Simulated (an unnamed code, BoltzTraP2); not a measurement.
# Band extrema and thermoelectric coefficients of NaLaTe2 (invented, CuAu-ordered zincblende type), part 2 of 3

How do electrons and holes move in NaLaTe2 (invented, CuAu-ordered zincblende type)? Find the band edges, their curvature and the transport coefficients against doping.

unnamed code; DFT PBEsol, scalar-relativistic, plane waves, PAW.

So far, gap on the ground-state mesh (eV): step 2 (a first look on a coarse mesh) 1.76; step 3 (relaxing cell and atoms) 2.13; step 4 (relaxing cell and atoms, k-mesh 6×6×4, smearing width 0.02 eV) 2.13. The relaxed cell has a = 5.008, c = 7.169 Å (conventional setting).

**6. Bands over the whole zone**

Transport needs the bands over the whole zone. They are solved at fixed density on 12×12×8 points, with empty bands.

Contents of input.yaml:

```yaml
crystal:
  lattice:
    - [5.00846144, 0.0, 0.0]
    - [0.0, 5.00846144, 0.0]
    - [0.0, 0.0, 7.1685807815]
  atoms:
    - { symbol: Na, position: [0.0, 0.0, 0.0] }
    - { symbol: La, position: [0.5, 0.5, 0.5] }
    - { symbol: Te, position: [0.0, 0.5, 0.2540236538] }
    - { symbol: Te, position: [0.5, 0.0, 0.7459763462] }
kpoints:
  mp_grid: { grid: [6, 6, 4] }
  band_path:
    path:
      - [[0.0, 0.0, 0.0], [0.0, 0.5, 0.0], [0.5, 0.5, 0.0], [0.0, 0.0, 0.0], [0.0, 0.0, 0.5], [0.0, 0.5, 0.5], [0.5, 0.5, 0.5], [0.0, 0.0, 0.5]]
      - [[0.0, 0.5, 0.0], [0.0, 0.5, 0.5]]
      - [[0.5, 0.5, 0.0], [0.5, 0.5, 0.5]]
    npoints: 8
hamiltonian:
  xc: pbesol
scf:
  occupations: { method: gaussian, width: 0.01 }
  n_extra_bands: 10
output:
  eigenvalues: true
  boltztrap: { nscf_kmesh: [12, 12, 8] }
checkpoint:
  read: start.run
  write: ck
  compress: false
  write_wavefunctions: false
  write_every: 100000
```

On the command line:

```console
$ dft run input.yaml --threads 2 --pin off --max-ram 5120MiB --backend cpu --events-out ev --progress --plain --runs-dir out
```

Numbers of over 12 decimals in the logs are rounded to 6 here.

Log:

```text
Warning: checkpoint.read: basis.xc_grid differs: saved 2, current 1 (points along each axis for each point of the dense box; where the key is left out runs that use forces, runs that use the stress, dielectric runs by a finite field, finite-displacement phonons, runs of phonons.displacement_patterns under a GGA or a meta-GGA, phonons by method: dfpt, dielectric runs by the response, runs on support functions, runs on [...]
[...]
Crystal: 4 atoms, lattice volume = 179.822 Å³
Basis set: ecut = 420 eV, 3547 PW (Γ)
Bands: 36, of which v1, the nominal top of the filled ones, is band 26 counted from 1 (25 counted from 0)
Symmetry: 8 space group operations
[...]
k-points: 30 of 144 (time reversal used)
[...]
SCF iter   3: F=-21444.334169 eV  HF=-21444.334169 eV  |F-HF|=3.13e-10  |Δ(HF+E_count)|=   1.07e-9  Δρ=9.45e-7  dr2=8.74e-10  ethr=4.73e-12  ⟨swp⟩=1.0  Hψ=2732  notcnv=0
SCF 1 converged in 3 iterations: F = -21444.334169 eV  dr2 = 8.74e-10
[...]
NSCF: frozen V_eff on 75 k-points
[...]
SCF converged after 3 iterations
Free energy (F): -21444.334169 eV
[...]
Internal energy: -21444.334169 eV  (E = F + TS)
E sigma→0 (E₀):  -21444.334169 eV
Fermi energy:    4.593350 eV
[...]
--- Band table (eV; the first three rows and the last of 30) ---
  k-point 0: bands = [... 22 lower, 2.5835, 2.7088, 3.3692, 3.3692, 5.6584, 6.0588, 6.1361, 6.1847, ... 6 higher]
  k-point 1: bands = [... 22 lower, 2.5253, 2.5541, 3.4527, 3.4527, 5.8094, 6.0656, 6.1354, 6.1812, ... 6 higher]
  k-point 2: bands = [... 22 lower, 2.4757, 2.4757, 3.5283, 3.5283, 5.9284, 6.0867, 6.1346, 6.1774, ... 6 higher]
  k-point 29: bands = [... 22 lower, 2.5161, 2.7414, 3.1138, 3.1138, 6.0129, 6.0129, 6.0900, 6.1074, ... 6 higher]
```

It took 14 s on 2 threads of AMD EPYC 9R45, shared host; peak memory 0.76 GiB; 27 s of CPU time.

Numbers from this step:

| Property | Result |
| --- | --- |
| free energy | -21444.3342 eV |

Electronic bands along the path, in eV, zero at the Fermi level of the run; v1 is the highest filled band, c1 the lowest empty one:

```csv
point,v4,v3,v2,v1,c1,c2,c3,c4
Γ,-2.01,-1.89,-1.22,-1.22,1.06,1.47,1.54,1.59
X,-2.09,-1.90,-1.52,-1.37,1.39,1.48,1.51,1.52
M,-1.53,-1.49,-1.49,-1.47,1.28,1.28,1.52,1.56
Γ,-2.01,-1.89,-1.22,-1.22,1.06,1.47,1.54,1.59
Z,-2.12,-2.12,-1.06,-1.06,1.33,1.49,1.54,1.58
R,-1.92,-1.89,-1.40,-1.36,1.46,1.49,1.51,1.52
A,-2.08,-1.85,-1.48,-1.48,1.42,1.42,1.50,1.51
Z,-2.12,-2.12,-1.06,-1.06,1.33,1.49,1.54,1.58
jump to X,-2.09,-1.90,-1.52,-1.37,1.39,1.48,1.51,1.52
R,-1.92,-1.89,-1.40,-1.36,1.46,1.49,1.51,1.52
jump to M,-1.53,-1.49,-1.49,-1.47,1.28,1.28,1.52,1.56
A,-2.08,-1.85,-1.48,-1.48,1.42,1.42,1.50,1.51
```

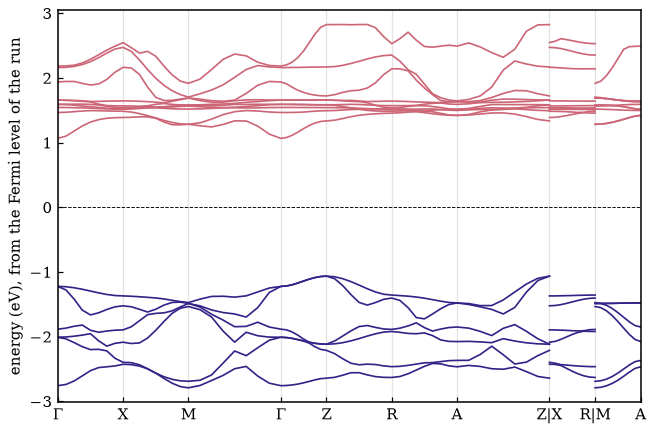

Electronic bands along the path; lines of filled and empty bands in two colours.

The path shows an indirect gap of 2.13 eV (valence top at Z, conduction bottom at Γ). The least direct gap is 2.29 eV.

**7. Search between mesh points**

An extremum need not lie on a mesh point. Small steps around each candidate give slope and curvature, and a Newton step moves towards the true extremum.

input.yaml, the sections that differ from step 6:

```yaml
kpoints:
  mp_grid: { grid: [6, 6, 4] }
output:
  eigenvalues: true
  eigenstates:
    kpoints:
      - [0.416666667, 0.416666667, 0.0]
      - [0.458333333, 0.416666667, 0.0]
      - [0.416666667, 0.458333333, 0.0]
      - [0.416666667, 0.416666667, 0.05963725]
      - [0.446129449, 0.446129449, 0.0]
      - [0.446129449, 0.387203884, 0.0]
      - [0.446129449, 0.416666667, 0.042169904]
      - [0.446129449, 0.416666667, -0.042169904]
      [... 30 more points cut here ...]
# crystal, hamiltonian, scf, checkpoint: as in step 6
```

Log:

```text
[...]
Crystal: 4 atoms, lattice volume = 179.822 Å³
Basis set: ecut = 420 eV, 3547 PW (Γ)
Bands: 36, of which v1, the nominal top of the filled ones, is band 26 counted from 1 (25 counted from 0)
Symmetry: 8 space group operations
[...]
k-points: 30 of 144 (time reversal used)
[...]
SCF iter   3: F=-21444.334169 eV  HF=-21444.334169 eV  |F-HF|=3.13e-10  |Δ(HF+E_count)|=   1.07e-9  Δρ=9.45e-7  dr2=8.74e-10  ethr=4.73e-12  ⟨swp⟩=1.0  Hψ=2732  notcnv=0
SCF 1 converged in 3 iterations: F = -21444.334169 eV  dr2 = 8.74e-10
[...]
SCF converged after 3 iterations
Free energy (F): -21444.334169 eV
[...]
Internal energy: -21444.334169 eV  (E = F + TS)
E sigma→0 (E₀):  -21444.334169 eV
Fermi energy:    4.593350 eV
[...]
--- Band table (eV; the first three rows and the last of 30) ---
  k-point 0: bands = [... 22 lower, 2.5835, 2.7088, 3.3692, 3.3692, 5.6584, 6.0588, 6.1361, 6.1847, ... 6 higher]
  k-point 1: bands = [... 22 lower, 2.5253, 2.5541, 3.4527, 3.4527, 5.8094, 6.0656, 6.1354, 6.1812, ... 6 higher]
  k-point 2: bands = [... 22 lower, 2.4757, 2.4757, 3.5283, 3.5283, 5.9284, 6.0867, 6.1346, 6.1774, ... 6 higher]
  k-point 29: bands = [... 22 lower, 2.5161, 2.7414, 3.1138, 3.1138, 6.0129, 6.0129, 6.0900, 6.1074, ... 6 higher]
```

The job ended after 4.9 s (2 threads; peak memory 0.53 GiB).

**8. Search between mesh points**

input.yaml, the sections that differ from step 7:

```yaml
output:
  eigenvalues: true
  eigenstates:
    kpoints:
      - [0.375250194, 0.375250194, 0.0]
      - [0.389139083, 0.375250194, 0.0]
      - [0.375250194, 0.389139083, 0.0]
      - [0.375250194, 0.375250194, 0.019879083]
      - [0.385071122, 0.385071122, 0.0]
      - [0.385071122, 0.365429267, 0.0]
      - [0.385071122, 0.375250194, 0.014056635]
      - [0.385071122, 0.375250194, -0.014056635]
      [... 30 more points cut here ...]
# crystal, kpoints, hamiltonian, scf, checkpoint: as in step 7
```

Log:

```text
[...]
Crystal: 4 atoms, lattice volume = 179.822 Å³
Basis set: ecut = 420 eV, 3547 PW (Γ)
Bands: 36, of which v1, the nominal top of the filled ones, is band 26 counted from 1 (25 counted from 0)
Symmetry: 8 space group operations
[...]
k-points: 30 of 144 (time reversal used)
[...]
--- Band table (eV; the first three rows and the last of 30) ---
  k-point 0: bands = [... 22 lower, 2.5835, 2.7088, 3.3692, 3.3692, 5.6584, 6.0588, 6.1361, 6.1847, ... 6 higher]
  k-point 1: bands = [... 22 lower, 2.5253, 2.5541, 3.4527, 3.4527, 5.8094, 6.0656, 6.1354, 6.1812, ... 6 higher]
  k-point 2: bands = [... 22 lower, 2.4757, 2.4757, 3.5283, 3.5283, 5.9284, 6.0867, 6.1346, 6.1774, ... 6 higher]
  k-point 29: bands = [... 22 lower, 2.5161, 2.7414, 3.1138, 3.1138, 6.0129, 6.0129, 6.0900, 6.1074, ... 6 higher]
[key lines of the parts left out:]
SCF converged after 3 iterations
Free energy (F): -21444.334169 eV
Fermi energy:    4.593350 eV
```

The job ended after 4.8 s (2 threads; peak memory 0.53 GiB).

**9. Curvature at the band edges**

Central differences along 13 directions give the curvature at each extremum. Two step lengths are used, which the caption names.

input.yaml, the sections that differ from step 8:

```yaml
output:
  eigenvalues: true
  eigenstates:
    kpoints:
      - [0.0, 0.0, 0.0]
      - [0.006376971, 0.0, 0.0]
      - [0.0, 0.006376971, 0.0]
      - [0.0, 0.0, 0.009127321]
      - [0.0045092, 0.0045092, 0.0]
      - [0.0045092, -0.0045092, 0.0]
      - [0.0045092, 0.0, 0.00645399]
      - [0.0045092, 0.0, -0.00645399]
      [... 204 more points cut here ...]
# crystal, kpoints, hamiltonian, scf, checkpoint: as in step 8
```

Log:

```text
[...]
Crystal: 4 atoms, lattice volume = 179.822 Å³
Basis set: ecut = 420 eV, 3547 PW (Γ)
Bands: 36, of which v1, the nominal top of the filled ones, is band 26 counted from 1 (25 counted from 0)
Symmetry: 8 space group operations
[...]
k-points: 30 of 144 (time reversal used)
[...]
SCF iter   3: F=-21444.334169 eV  HF=-21444.334169 eV  |F-HF|=3.13e-10  |Δ(HF+E_count)|=   1.07e-9  Δρ=9.45e-7  dr2=8.74e-10  ethr=4.73e-12  ⟨swp⟩=1.0  Hψ=2732  notcnv=0
SCF 1 converged in 3 iterations: F = -21444.334169 eV  dr2 = 8.74e-10
[...]
SCF converged after 3 iterations
Free energy (F): -21444.334169 eV
[...]
Internal energy: -21444.334169 eV  (E = F + TS)
E sigma→0 (E₀):  -21444.334169 eV
Fermi energy:    4.593350 eV
[...]
--- Band table (eV; the first three rows and the last of 30) ---
  k-point 0: bands = [... 22 lower, 2.5835, 2.7088, 3.3692, 3.3692, 5.6584, 6.0588, 6.1361, 6.1847, ... 6 higher]
  k-point 1: bands = [... 22 lower, 2.5253, 2.5541, 3.4527, 3.4527, 5.8094, 6.0656, 6.1354, 6.1812, ... 6 higher]
  k-point 2: bands = [... 22 lower, 2.4757, 2.4757, 3.5283, 3.5283, 5.9284, 6.0867, 6.1346, 6.1774, ... 6 higher]
  k-point 29: bands = [... 22 lower, 2.5161, 2.7414, 3.1138, 3.1138, 6.0129, 6.0129, 6.0900, 6.1074, ... 6 higher]
```

Elapsed: 16 s, on 2 threads; peak memory 0.93 GiB; 31 s of CPU time.

This step gave:

```
gap                             : 2.130 eV
least direct gap at the extrema : 2.289 eV
```

Principal masses from central differences at 0.008 and 0.03 1/Å; none where several bands meet, where no mass tensor could be fitted or where the gap at the point is too small for a parabola. Band extrema:

```csv
band,point,k1,k2,k3,valleys in the zone,degeneracy,E - E_VBM (eV),direct gap there (eV),m1 (m_e),m2 (m_e),m3 (m_e),DOS mass of one valley (m_e),conductivity mass (m_e),non-parabolicity (1/eV)
conduction,Γ,0,0,0,1,1,2.13,2.289,0.635,0.635,0.887,0.71,0.701,-
conduction,Γ-M 0.77,0.384,0.384,0,4,1,2.307,2.624,0.922,1.55,1.88,1.39,1.32,-
valence,Z,0,0,-0.5,1,2,0,2.4,-,-,-,-,-,-
valence,Γ-M 0.68,0.3396,0.3396,0,4,1,-0.3077,2.63,1.98,2.64,3.08,2.52,2.48,-
```

Cartesian directions of the cell. Directional masses, by row:

```csv
band,point,branch from the edge,offset from the edge (eV),m along 100 (m_e),m along 010 (m_e),m along 001 (m_e),m along 110 (m_e),m along 101 (m_e),m along 011 (m_e),m along 111 (m_e)
conduction,Γ,1,0,0.636,0.636,0.889,0.634,0.74,0.74,0.701
conduction,Γ-M 0.77,1,0,1.16,1.16,1.88,1.54,1.43,1.43,1.64
conduction,Γ-M 0.77,2,0.1113,8.38,8.38,5.28,5.56,6.44,6.44,5.46
valence,Z,1,0,2.24,2.24,2.05,1.38,2.14,2.14,1.55
valence,Z,2,0,0.565,0.565,2.05,0.672,0.885,0.885,0.864
valence,Γ-M 0.68,1,0,2.83,2.83,1.97,2.65,2.33,2.33,2.38
```

Band alignment, in eV, zero at the valence-band maximum:

```csv
,energy (eV)
conduction Γ,2.13
conduction Γ-M 0.77,2.31
conduction Γ-M 0.77,2.42
valence Z,0.00
valence Z,0.00
valence Γ-M 0.68,-0.31
```

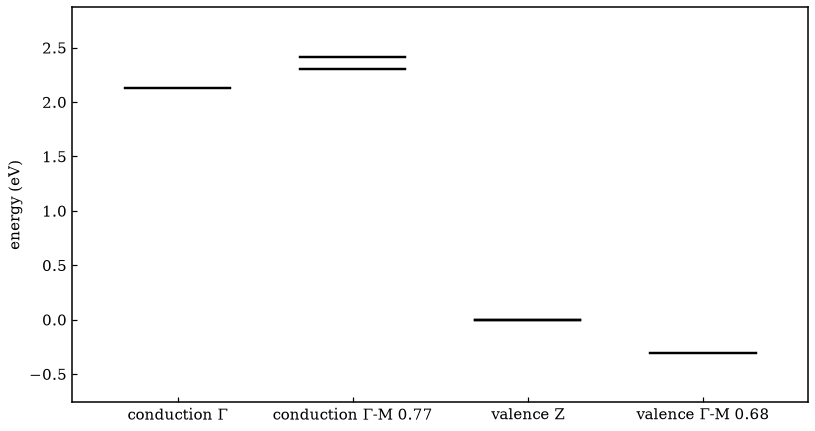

Band alignment.

The refined gap is 2.130 eV, within a few meV of the value on the ground-state mesh. Spin–orbit coupling is left out, and with these heavy atoms it can move the edges and change the masses.

(Part 2 of 3 ends here.)

[Launcher and loader lines and one remark on files are left out of these logs.]

[Logs are printed without paths, hosts, clocks, repeated set-up lines and the standing remarks that a program may print on its own settings, such as how far it seeks lower states.]

[Hosts, paths, dates, database ids (printed as entryN), source tags and the programs' standing remarks are cut or masked in the printed files.]
